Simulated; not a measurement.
**BrGeH4OP (SMILES [OH][GeH]([PH2])[Br]): density, localisation and related maps**

Input

```
crystal:
  periodic: [false, false, false]
  atoms:
    - {symbol: O, position_ang: [0.180539, 1.478755, -1.124033]}
    - {symbol: Ge, position_ang: [-0.386027, 0.249606, 0.017071]}
    - {symbol: P, position_ang: [1.167416, -1.441457, -0.124243]}
    - {symbol: Br, position_ang: [-2.422881, -0.582090, -0.714081]}
    - {symbol: H, position_ang: [-0.407604, 2.235855, -1.186831]}
    - {symbol: H, position_ang: [-0.676129, 0.888963, 1.388004]}
    - {symbol: H, position_ang: [2.074111, -0.752448, 0.728611]}
    - {symbol: H, position_ang: [0.562875, -2.134385, 0.959600]}
basis:
  gaussian: {orbitals: def2-TZVPP}
hamiltonian: {xc: pbe0, dispersion: d4}
output: {orbitals: {seedname: orbitals}}
```

Command:

```sh
dft run in.yaml --threads 4 --pin off --events-out ev --progress --plain --max-ram 10444MiB
```

Geometry: PBE0-D4/def2-TZVP.

Level of theory: RKS PBE0-D4/def2-TZVPP.

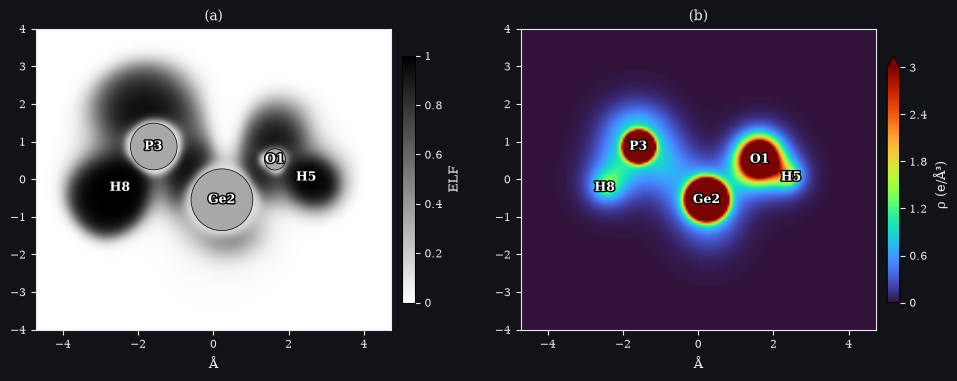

Figure 1. (a) electron localisation function; (b) electron density on the plane of atoms O1, Ge2 and P3. Grey discs cover the atomic cores in the ELF map.

Question: Interpret the plot.

Answer:
- Atoms in the plane: O, Ge, P and H.
- Ge–O (1.77 Å): ρ at the midpoint is about 1 e/Å³; the ELF peaks at about 0.85 in the valence shell of O, 0.6 Å from its nucleus, and is about 0.35 at the midpoint.
- Ge–P (2.30 Å): the density is about 0.7 e/Å³ at the midpoint; the ELF peaks at about 0.90 between the atoms (a covalent bond).
- O–H (0.96 Å): the density is about 3.8 e/Å³ at the midpoint; the ELF climbs to about 1 towards the hydrogen, as it does in any bond to H: a covalent bond by its length.
- P–H (1.42 Å): the density is about 1.1 e/Å³ at the midpoint; the ELF climbs to about 1 towards the hydrogen.
- The ELF also peaks beside O1 and P3, away from the bonds: lone-pair regions.

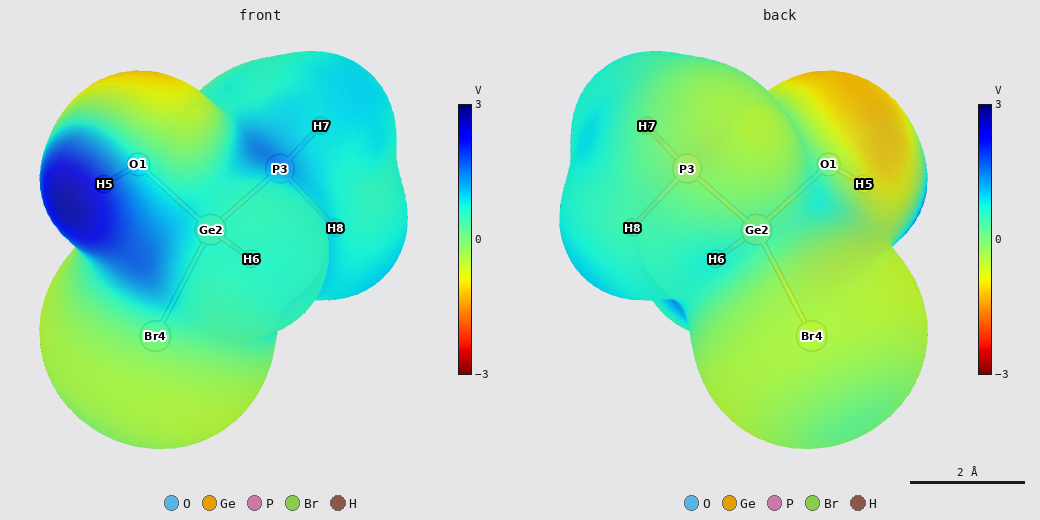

Figure 2. The electrostatic potential painted on the density surface at 0.002 e/bohr³, seen from the front and from behind; red is negative and blue positive.

Question: Describe the electrostatic potential map.

Answer: The most negative region (about −1.3 V, or −30 kcal/mol for a unit charge) lies over O1, the most positive (about +2.5 V, or +58 kcal/mol for a unit charge) over H5. Br4 shows a σ-hole: about +0.2 V at the tip opposite its bond, against about −0.4 V, or −9 kcal/mol for a unit charge on its flanks. O1 is a likely acceptor of a hydrogen bond.

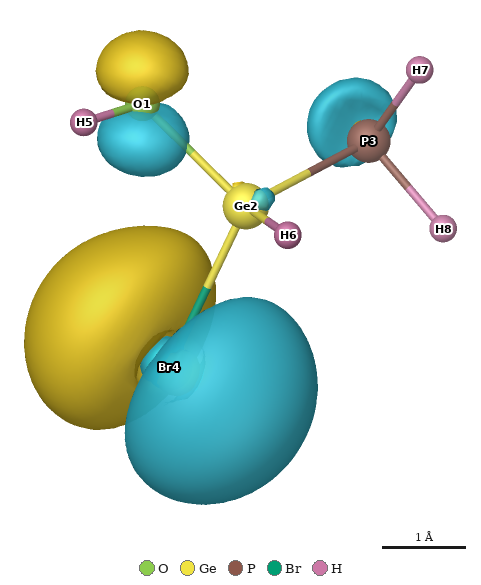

Figure 3. The HOMO−1 at ±0.1 Å⁻³ᐟ² (yellow and cyan are the two phases), seen at a tilt.

Question: Where does this orbital lie, and at what energy?

Answer: Its weight (Hirshfeld) is mainly on Br4 (about 85 %); largely a lone pair of Br4. Its energy is −8.42 eV.

Run time: the PBE0-D4/def2-TZVPP single point behind this (8 atoms in its input) took 4.1 s on 4 threads of Arm Neoverse V1. The host was shared, and the program was a development build.
